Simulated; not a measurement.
# Elastic response of random alloy of the diamond Si-Ge line, x = 0.5 (64 atoms), part 2 of 2

Aim: relax random alloy of the diamond Si-Ge line, x = 0.5 (64 atoms), then change its volume and shape to read moduli from the stress.

Kohn-Sham DFT, PBE, PAW (set soft_2), plane waves.

The cell: 32 Si and 32 Ge. Sampling is at Γ alone.

So far. Step 5 (Volume -3 %): The relaxation converged after 2 steps, 1.0e-6 eV below its start, with a largest force component of 0.023 eV/Å. Step 5 (Volume -3 %): Volume -3 %: the energy stands 0.320 eV above that of the reference, at a pressure of 2.49 GPa.

## (6) Volume +3 %

The relaxed cell is scaled to another volume.

Input and log are left out; they have the form of those shown for this kind of step.

It took 31 s on 4 threads of Arm Neoverse V1, shared host; peak memory 1.7 GiB.

The relaxation converged after 2 steps, 6.0e-6 eV below its start, with a largest force component of 0.020 eV/Å.

Volume +3 %: the energy stands 0.287 eV above that of the reference, at a pressure of -2.11 GPa.

## (7) Volume -6 %

The relaxed cell is scaled to another volume.

Input and log are left out; they have the form of those shown for this kind of step.

Wall time 31 s (4 threads of Arm Neoverse V1, shared host); peak memory 1.6 GiB.

The relaxation converged after 2 steps, 1.0e-6 eV below its start, with a largest force component of 0.047 eV/Å.

Volume -6 %: the energy stands 1.36 eV above that of the reference, at a pressure of 5.42 GPa.

## (8) Volume +6 %

The relaxed cell is scaled to another volume.

Input and log are left out; they have the form of those shown for this kind of step.

Run time: 32 s. Hardware: 4 threads of Arm Neoverse V1, shared host; peak memory 1.8 GiB; 2 min of CPU time.

The relaxation converged after 2 steps, 5.0e-6 eV below its start, with a largest force component of 0.039 eV/Å.

Volume +6 %: the energy stands 1.09 eV above that of the reference, at a pressure of -3.90 GPa.

## (9) Volume -10 %

The relaxed cell is scaled to another volume.

Input and log are left out; they have the form of those shown for this kind of step.

Wall time 32 s (4 threads of Arm Neoverse V1, shared host); peak memory 1.5 GiB; 2 min of CPU time.

The relaxation converged after 2 steps, 0.00526 eV below its start, with a largest force component of 0.018 eV/Å.

Volume -10 %: the energy stands 4.06 eV above that of the reference, at a pressure of 10.1 GPa.

## (10) Stretched by 1 % along x

The relaxed cell is strained along x alone, which gives the stiffness along x and its coupling to y and z.

File input.yaml:

```yaml
crystal:
  lattice:
    - [11.3336, -0.00231, -0.00211]
    - [-0.00233, 11.21731, -0.00112]
    - [-0.00213, -0.00112, 11.2201]
  atoms:
    [... the 64 atom lines of step 4 ...]
kpoints:
  mp_grid: { grid: [1, 1, 1] }
hamiltonian:
  xc: pbe
scf:
  occupations: { method: fixed }
output:
  forces: true
  eigenvalues: true
  stress: true
relax:
  f_tol: 0.05
  max_steps: 70
```

Started as:

```bash
$ dft run input.yaml --threads 4 --pin off --max-ram 8192MiB --backend cpu --events-out ev --progress --plain --runs-dir out
```

Numbers of over 12 decimals in the logs are rounded to 6 here.

Log:

```text
[...]
Crystal: 64 atoms, lattice volume = 1426.439 Å³
Basis set: ecut = 420 eV, 27885 PW (Γ), exchange–correlation on 160×150×150 points (8 copies of the dense FFT grid, shifted against one another)
Bands: 352, of which v1, the nominal top of the filled ones, is band 288 counted from 1 (287 counted from 0)
Symmetry: 1 space group operations
[...]
k-points: 1
[...]
SCF iter   1: F=—  HF=-157776.650733 eV  |F-HF|=—  |Δ(HF+E_count)|=         —  Δρ=1.97e-3  dr2=6.65e-2  ethr=1.77e-3  ⟨swp⟩=5.0  Hψ=1127  notcnv=0  defer=62
[...]
SCF iter   5: F=—  HF=-157776.626962 eV  |F-HF|=—  |Δ(HF+E_count)|=   2.07e-4  Δρ=5.46e-5  dr2=4.75e-5  ethr=1.18e-7  ⟨swp⟩=2.0  Hψ=583  notcnv=0  defer=62
SCF iter   6: F=-157776.627050 eV  HF=-157776.627050 eV  |F-HF|=6.31e-7  |Δ(HF+E_count)|=   8.82e-5  Δρ=1.65e-5  dr2=3.57e-6  ethr=8.24e-9  ⟨swp⟩=14.0  Hψ=1614  notcnv=0
SCF 1 converged in 6 iterations: F = -157776.627050 eV  dr2 = 3.57e-6
[...]
relax step   1: F+E_penalty+E_count = -157776.62704985 eV  Δ(F+E_penalty+E_count) = +0.000e0 eV  max|allowed force component| = 9.962e-3 eV/Å  Δτ_max = 0.0000 Å  (6 SCF iters, dr2 threshold 6.25e-5 eV, accepted)
[...]
SCF iter   4: F=-157776.627053 eV  HF=-157776.627053 eV  |F-HF|=1.63e-8  |Δ(HF+E_count)|=   1.11e-6  Δρ=1.01e-6  dr2=2.23e-8  ethr=1.74e-11  ⟨swp⟩=3.0  Hψ=1244  notcnv=0
SCF 2 converged in 4 iterations: F = -157776.627053 eV  dr2 = 2.23e-8
relax step   2: F+E_penalty+E_count = -157776.62705343 eV  Δ(F+E_penalty+E_count) = -3.577e-6 eV  max|allowed force component| = 9.960e-3 eV/Å  Δτ_max = 0.0000 Å  (4 SCF iters, accepted)
SCF converged after 4 iterations
Free energy (F): -157776.627053 eV
[...]
Internal energy: -157776.627053 eV  (E = F + TS)
E sigma→0 (E₀):  -157776.627053 eV
Fermi energy:    7.022931 eV
[...]
Σ components = -157776.627053   (vs F -157776.627053, Δ=0.00e0)
--- Forces (eV/Å), atoms counted from 1 ---
  atom   1  Si    -0.00122373    -0.00123867    -0.00053894
  atom   2  Si     0.00050434    -0.00417416    -0.00079220
  atom   3  Ge    -0.00394740     0.00496334    -0.00125445
  atom   4  Si    -0.00018045     0.00038871    -0.00064252
[...]
atom  64  Si     0.00942059     0.00604285    -0.00130383
  max |Σ_I F_I| component: 5.34e-6 eV/Å
--- Stress (GPa, compression-positive) ---
       -1.318175       0.002320      -0.000235
        0.002320      -0.461002      -0.000602
       -0.000235      -0.000602      -0.459926
  P = ⅓ Tr σ = -0.7464 GPa (-7.464 kbar)
--- Band table (eV) ---
[...]
--- Relaxed structure (2 steps of the walk, 2 accepted, 0 SCFs on fresh bases) ---
  F+E_penalty+E_count = -157776.62705343 eV   max|allowed force component| = 9.960e-3 eV/Å
  atoms:
    - { symbol: Si, position: [0.999520, 0.00106, 0.0007] }
    - { symbol: Si, position: [0.127100, 0.12308, 0.122700] }
    - { symbol: Ge, position: [0.00401, 0.24798, 0.250020] }
    - { symbol: Si, position: [0.12647, 0.376860, 0.371470] }
[...]
- { symbol: Si, position: [0.875120, 0.878030, 0.625680] }
```

Wall time 27 s (4 threads of Arm Neoverse V1, shared host); peak memory 1.7 GiB.

The relaxation converged after 2 steps, 3.0e-6 eV below its start, with a largest force component of 0.0100 eV/Å.

Stretched by 1 % along x: the energy stands 0.0583 eV above that of the reference, at a pressure of -0.746 GPa.

## (11) Compressed by 1 % along x

The relaxed cell is strained along x alone, which gives the stiffness along x and its coupling to y and z.

input.yaml, the sections that differ from step 10:

```yaml
crystal:
  lattice:
    - [11.10918, -0.00231, -0.00211]
    - [-0.00229, 11.21731, -0.00112]
    - [-0.00209, -0.00112, 11.2201]
  atoms:
    [... the 64 atom lines of step 4 ...]
# kpoints, hamiltonian, scf, output, relax: as in step 10
```

Log:

```text
[...]
Crystal: 64 atoms, lattice volume = 1398.194 Å³
Basis set: ecut = 420 eV, 27353 PW (Γ), exchange–correlation on 150×150×150 points (8 copies of the dense FFT grid, shifted against one another)
Bands: 352, of which v1, the nominal top of the filled ones, is band 288 counted from 1 (287 counted from 0)
Symmetry: 1 space group operations
[...]
k-points: 1
[...]
SCF iter   1: F=—  HF=-157776.655041 eV  |F-HF|=—  |Δ(HF+E_count)|=         —  Δρ=2.11e-3  dr2=8.01e-2  ethr=1.77e-3  ⟨swp⟩=5.0  Hψ=1130  notcnv=0  defer=62
[...]
SCF iter   5: F=—  HF=-157776.626455 eV  |F-HF|=—  |Δ(HF+E_count)|=   2.37e-4  Δρ=6.57e-5  dr2=5.81e-5  ethr=1.37e-7  ⟨swp⟩=2.0  Hψ=585  notcnv=0  defer=62
SCF iter   6: F=-157776.626553 eV  HF=-157776.626551 eV  |F-HF|=2.16e-6  |Δ(HF+E_count)|=   9.56e-5  Δρ=1.56e-5  dr2=2.87e-6  ethr=1.01e-8  ⟨swp⟩=14.0  Hψ=1613  notcnv=0
SCF 1 converged in 6 iterations: F = -157776.626553 eV  dr2 = 2.87e-6
[...]
relax step   1: F+E_penalty+E_count = -157776.62655324 eV  Δ(F+E_penalty+E_count) = +0.000e0 eV  max|allowed force component| = 1.445e-2 eV/Å  Δτ_max = 0.0000 Å  (6 SCF iters, dr2 threshold 6.25e-5 eV, accepted)
[...]
SCF iter   4: F=-157776.626556 eV  HF=-157776.626556 eV  |F-HF|=4.92e-9  |Δ(HF+E_count)|=   1.30e-6  Δρ=9.18e-7  dr2=1.84e-8  ethr=1.74e-11  ⟨swp⟩=3.0  Hψ=1245  notcnv=0
SCF 2 converged in 4 iterations: F = -157776.626556 eV  dr2 = 1.84e-8
relax step   2: F+E_penalty+E_count = -157776.62655582 eV  Δ(F+E_penalty+E_count) = -2.581e-6 eV  max|allowed force component| = 1.445e-2 eV/Å  Δτ_max = 0.0000 Å  (4 SCF iters, accepted)
SCF converged after 4 iterations
Free energy (F): -157776.626556 eV
[...]
Internal energy: -157776.626556 eV  (E = F + TS)
E sigma→0 (E₀):  -157776.626556 eV
Fermi energy:    7.275723 eV
[...]
Σ components = -157776.626556   (vs F -157776.626556, Δ=0.00e0)
--- Forces (eV/Å), atoms counted from 1 ---
  atom   1  Si     0.00338097     0.00049308    -0.00197515
  atom   2  Si     0.00096675     0.00229613     0.00331148
  atom   3  Ge     0.00532284    -0.00246864     0.00165808
  atom   4  Si    -0.00061788    -0.00178057     0.00291664
[...]
atom  64  Si    -0.00903139    -0.00273792     0.00385969
  max |Σ_I F_I| component: 4.40e-6 eV/Å
--- Stress (GPa, compression-positive) ---
        1.342233       0.001736       0.000036
        0.001736       0.505163       0.001161
        0.000036       0.001161       0.505181
  P = ⅓ Tr σ = 0.7842 GPa (7.842 kbar)
--- Band table (eV) ---
[...]
--- Relaxed structure (2 steps of the walk, 2 accepted, 0 SCFs on fresh bases) ---
  F+E_penalty+E_count = -157776.62655582 eV   max|allowed force component| = 1.445e-2 eV/Å
  atoms:
    - { symbol: Si, position: [0.999520, 0.00106, 0.0007] }
    - { symbol: Si, position: [0.1271, 0.123080, 0.1227] }
    - { symbol: Ge, position: [0.00401, 0.247980, 0.25002] }
    - { symbol: Si, position: [0.12647, 0.376860, 0.371470] }
[...]
- { symbol: Si, position: [0.87512, 0.87803, 0.62568] }
```

The job ended after 27 s (4 threads; peak memory 1.6 GiB; 1.7 min of CPU time).

The relaxation converged after 2 steps, 3.0e-6 eV below its start, with a largest force component of 0.014 eV/Å.

Compressed by 1 % along x: the energy stands 0.0588 eV above that of the reference, at a pressure of 0.784 GPa.

## (12) Sheared by 2 % in xy

A shear of the relaxed cell gives the modulus that volume changes can't reach.

input.yaml, the sections that differ from step 11:

```yaml
crystal:
  lattice:
    - [11.22137, 0.1099, -0.00211]
    - [0.10986, 11.21729, -0.00112]
    - [-0.00212, -0.00114, 11.2201]
  atoms:
    [... the 64 atom lines of step 4 ...]
# kpoints, hamiltonian, scf, output, relax: as in step 11
```

Log:

```text
[...]
Crystal: 64 atoms, lattice volume = 1412.176 Å³
Basis set: ecut = 420 eV, 27641 PW (Γ), exchange–correlation on 160×150×150 points (8 copies of the dense FFT grid, shifted against one another)
Bands: 352, of which v1, the nominal top of the filled ones, is band 288 counted from 1 (287 counted from 0)
Symmetry: 1 space group operations
[...]
k-points: 1
[...]
SCF iter   1: F=—  HF=-157776.555541 eV  |F-HF|=—  |Δ(HF+E_count)|=         —  Δρ=2.04e-3  dr2=7.36e-2  ethr=1.77e-3  ⟨swp⟩=5.0  Hψ=1125  notcnv=0  defer=62
[...]
SCF iter   6: F=-157776.529582 eV  HF=-157776.529580 eV  |F-HF|=2.28e-6  |Δ(HF+E_count)|=   8.90e-5  Δρ=1.40e-5  dr2=2.45e-6  ethr=9.50e-9  ⟨swp⟩=13.0  Hψ=1652  notcnv=0
SCF 1 converged in 6 iterations: F = -157776.529582 eV  dr2 = 2.45e-6
[...]
relax step   1: F+E_penalty+E_count = -157776.52958248 eV  Δ(F+E_penalty+E_count) = +0.000e0 eV  max|allowed force component| = 1.740e-1 eV/Å  Δτ_max = 0.0000 Å  (6 SCF iters, dr2 threshold 6.25e-5 eV, accepted)
[...]
SCF iter   6: F=-157776.562928 eV  HF=-157776.562928 eV  |F-HF|=1.61e-8  |Δ(HF+E_count)|=   4.27e-7  Δρ=1.29e-6  dr2=5.23e-8  ethr=1.74e-11  ⟨swp⟩=12.0  Hψ=1583  notcnv=0
SCF 2 converged in 6 iterations: F = -157776.562928 eV  dr2 = 5.23e-8
relax step   2: F+E_penalty+E_count = -157776.56292759 eV  Δ(F+E_penalty+E_count) = -3.335e-2 eV  max|allowed force component| = 1.987e-2 eV/Å  Δτ_max = 0.0098 Å  (6 SCF iters, accepted)
SCF converged after 6 iterations
Free energy (F): -157776.562928 eV
[...]
Internal energy: -157776.562928 eV  (E = F + TS)
E sigma→0 (E₀):  -157776.562928 eV
Fermi energy:    7.185099 eV
[...]
--- Forces (eV/Å), atoms counted from 1 ---
  atom   1  Si     0.00212817     0.00073679     0.01737098
  atom   2  Si    -0.00485417     0.00360585    -0.01365982
  atom   3  Ge     0.00009062     0.00737436     0.00456093
  atom   4  Si     0.00312611     0.00488102    -0.00834779
  atom   5  Si     0.00151867     0.00051008     0.00241504
  atom   6  Ge    -0.00905269    -0.00250856     0.00283928
  atom   7  Si    -0.00316325     0.00070958     0.01685139
  atom   8  Si     0.00352620    -0.00190942    -0.01603025
  atom   9  Si    -0.00093455    -0.00114964     0.01180173
  atom  10  Ge    -0.00700713    -0.00405199     0.01302533
  atom  11  Ge    -0.00204505    -0.00858769    -0.00042348
  atom  12  Ge     0.00436905     0.00983613     0.00081471
  atom  13  Ge     0.00009283    -0.00141952    -0.00561967
  atom  14  Si    -0.00381227    -0.00023500    -0.01667560
[...]
atom  63  Ge    -0.00517741     0.00361793     0.00505889
  atom  64  Si     0.00569473     0.00143327    -0.01859771
  max |Σ_I F_I| component: 6.80e-6 eV/Å
--- Stress (GPa, compression-positive) ---
        0.021341      -1.402695       0.003262
       -1.402695       0.020274       0.005644
        0.003262       0.005644       0.008100
  P = ⅓ Tr σ = 0.0166 GPa (0.166 kbar)
--- Band table (eV) ---
[...]
--- Relaxed structure (2 steps of the walk, 2 accepted, 0 SCFs on fresh bases) ---
  F+E_penalty+E_count = -157776.56292759 eV   max|allowed force component| = 1.987e-2 eV/Å
  atoms:
    - { symbol: Si, position: [0.999525, 0.00108593, 0.00120277] }
    - { symbol: Si, position: [0.127019, 0.123176, 0.122302] }
    - { symbol: Ge, position: [0.00401663, 0.248068, 0.250794] }
    - { symbol: Si, position: [0.126431, 0.376819, 0.371225] }
[...]
- { symbol: Si, position: [0.875253, 0.878053, 0.625184] }
```

Wall time 29 s (4 threads); peak memory 1.7 GiB; 1.9 min of CPU time.

The relaxation converged after 2 steps, 0.0333 eV below its start, with a largest force component of 0.020 eV/Å.

Sheared by 2 % in xy: the energy stands 0.122 eV above that of the reference, at a pressure of 0.0166 GPa.

## (13) Pressure against volume

Atoms are relaxed at each volume, in the scaled cell.

```csv
volume change (%),volume (Å³/atom),energy change (meV/atom),pressure (GPa),largest move on relaxing (Å),bonds,gap (eV)
-10,19.861,63.49,10.13,0.01,128,0.367
-6,20.743,21.19,5.42,0.00,128,0.441
-3,21.405,5.00,2.49,0.00,128,0.461
+0,22.067,0.00,0.00,-,128,0.431
+3,22.729,4.48,-2.11,0.00,128,0.369
+6,23.391,17.00,-3.90,0.00,128,0.296
```

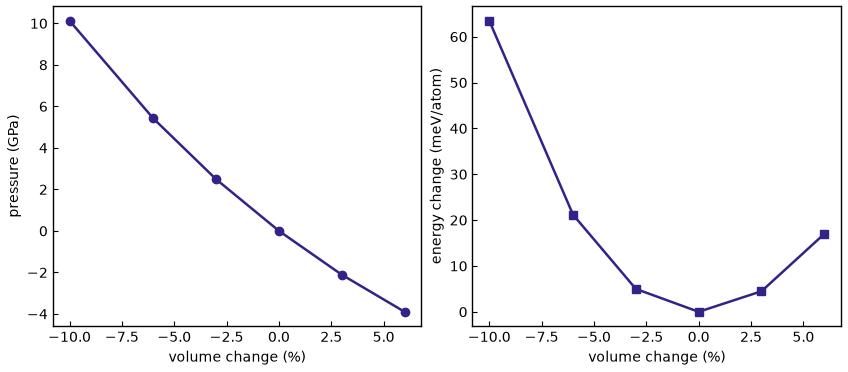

Pressure and energy against volume.

## (14) Uniaxial strain and shear

Stress (GPa, compression positive) less that of the relaxed cell, atoms relaxed:

```csv
strain,xx,yy,zz,xy,energy change (meV/atom)
stretched by 1 % along x,-1.319,-0.462,-0.461,0.000,0.91
compressed by 1 % along x,1.342,0.504,0.504,0.000,0.92
sheared by 2 % in xy,0.021,0.020,0.007,-1.405,1.91
```

## (15) Findings

The bulk modulus, from the slope of pressure against ln V over the three points nearest the relaxed volume, is 76.7 GPa; a quadratic over all points gives a pressure derivative of about 4.7. The gap goes from 0.367 eV at the smallest volume to 0.296 eV at the largest, not monotonically (lowest 0.296, highest 0.461 eV), on the run's k-points. In the Cartesian axes of the cell, finite differences give C11 = 133, C12 = 48.3, C13 = 48.3 and C66 = 70.2 GPa (the shear of 2 % is the engineering strain, εxy = 0.01). The mean of C11, C12 and C13, which equals the bulk modulus in a cubic or isotropic solid, is 76.5 GPa: it agrees with the bulk modulus within 10 %.

**Limits.** Strains are finite and relaxations stop at the force tolerance of the input, which can leave moduli too stiff; they are those of a static cell at zero temperature. Volumes are changed with the cell's shape held, so in an anisotropic solid the modulus lies over the one under free hydrostatic load. The program notes that the SCF threshold of the relaxations is loose for the stress. The host structure and its lattice constant were typed by rule, without a check against the phase diagram.

The DFT runs together took 5.6 min of wall time.

[Logs are printed without paths, hosts, clocks, repeated set-up lines and the standing remarks that a program may print on its own settings, such as how far it seeks lower states.]

[Hosts, paths, dates, database ids (printed as entryN), source tags and the programs' standing remarks are cut or masked in the printed files.]
